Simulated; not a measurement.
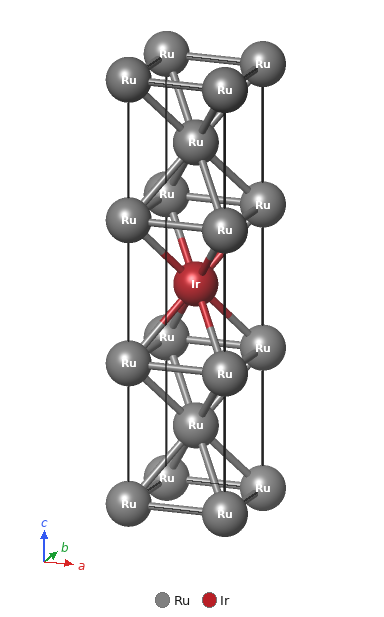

View slightly off an axis, drawn as a ball-and-stick model. The lines enclose the conventional unit cell; boundary atoms appear with their images. Cell: a = 2.70 Å, b = 2.70 Å, c = 11.48 Å, α = 90.00°, β = 90.00°, γ = 90.00°.

The structure comes from a structure type filled with these elements by a generator (whether the compound takes this form wasn't checked). Earlier steps of the study, as a rule a relaxation of our own, may have changed the cell and positions, so they can lie some per cent off the listed ones. An electronic-structure calculation with the program was run on it.

**Notes on the structure:**

The solid is IrRu5. The structure has P4/mmm (No. 123) symmetry and a primitive tetragonal lattice. Content of the cell: 1 Ir, 5 Ru (Z = 1). Ir bonds to eight Ru and four Ir in a cuboctahedral arrangement (about 2.7 Å to Ru, 2.7 Å to Ir). Ru takes three kinds of site: 2h with twelve Ru in a cuboctahedral arrangement at about 2.7 Å; 1a with twelve Ru in a cuboctahedral arrangement at about 2.7 Å; 2g with eight Ru and four Ir in a cuboctahedral arrangement (about 2.7 Å to Ru, 2.7 Å to Ir). The bonds build a three-dimensional framework.

Calculation details: DFT PBE, scalar-relativistic, plane waves, PAW; E_cut = 420 eV, the zone sampled with 14×14×4 points, Gaussian smearing of 0.1 eV, no spin polarisation.

**What does the calculation say: metal or gapped?**

A metal: bands cross the Fermi level.

**State the Bader charges by element.**

Ir -0.25 e; Ru 0.00 to +0.12 e.

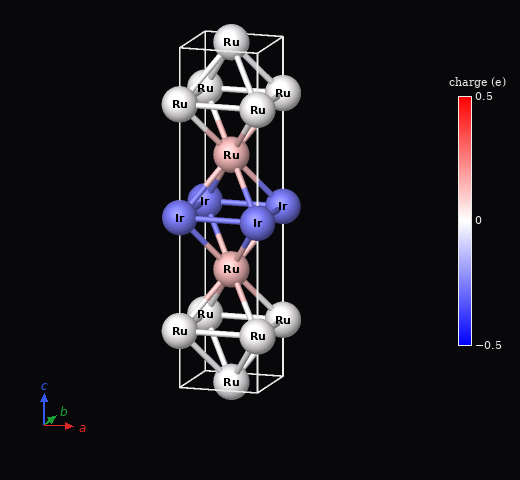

The atoms coloured by those charges. The run's cell of 6 atoms is drawn, so axes and origin can differ from the first picture.

**Does the calculation find this structure at rest?**

Yes. The largest force is 0.01 eV/Å. The pressure is 0.0 GPa, close to zero.
